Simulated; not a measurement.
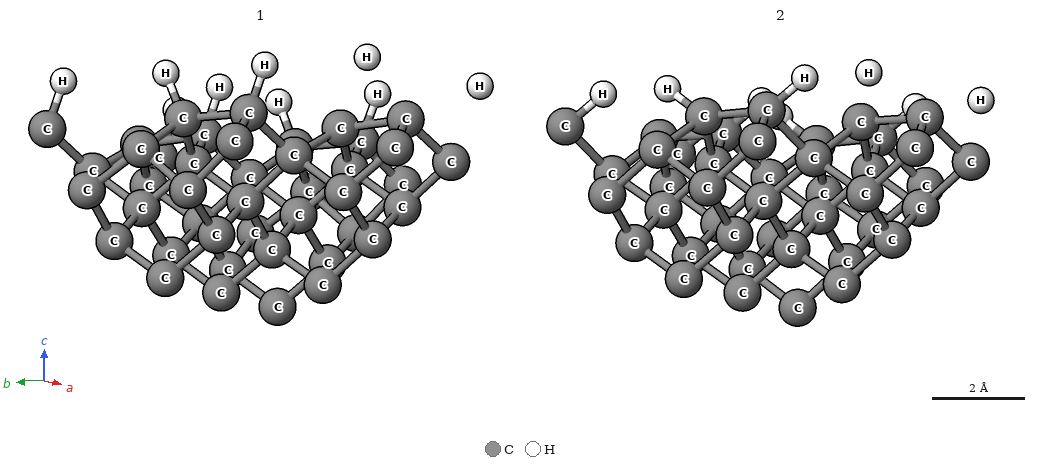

Two geometries of a slab of composition C96H15, drawn at one scale. One is the start of a relaxation, the other its converged end. The picture is a ball-and-stick view of the atoms within 5.0 Å of the atom that moves most (axes of the cell of the calculation, outlined in the plane, without the vacuum (origin shifted)), seen from a free direction.

Level of theory: DFT, PBEsol, PAW, plane waves. (plane-wave cutoff 420 eV; k-point mesh 2 × 3 × 1; collinear spin; atoms relaxed in a fixed cell; force threshold 0.03 eV/Å; at most 80 steps)

### Which one is relaxed?

Structure 1 is the relaxed one. The largest move relative to the layer's centre is that of an H atom, 0.65 Å at 58° to the normal (+c side). Largest moves by element: H 0.65 Å, C 0.15 Å. The cell stays as it was. Some distances before and after: C–C 1.631 → 1.518 Å, C–C 1.654 → 1.543 Å, C–C 1.494 → 1.588 Å, C–C 1.549 → 1.635 Å. Bond angles that change, for instance: C–C–H 146.9° → 112.3°, C–C–H 145.9° → 112.3°, C–C–H 145.3° → 113.3°. The energy falls by 20.047 eV per cell of the calculation in 6 geometry steps. Largest force component: 4.9 eV/Å at the start, 0.026 eV/Å at the end.

The PBEsol relaxation behind this (111 atoms in its input) took 39 s (wall time) on one NVIDIA H100 GPU, with 4 threads of AMD EPYC 7R13. Command: `dft run in.yaml --threads 4 --pin off --max-ram 42750MiB --runs-dir r --events-out ev --progress --plain --backend cuda --devices 0, --max-vram 37GiB`. The host was shared, so the time is rough. The program was a development build.
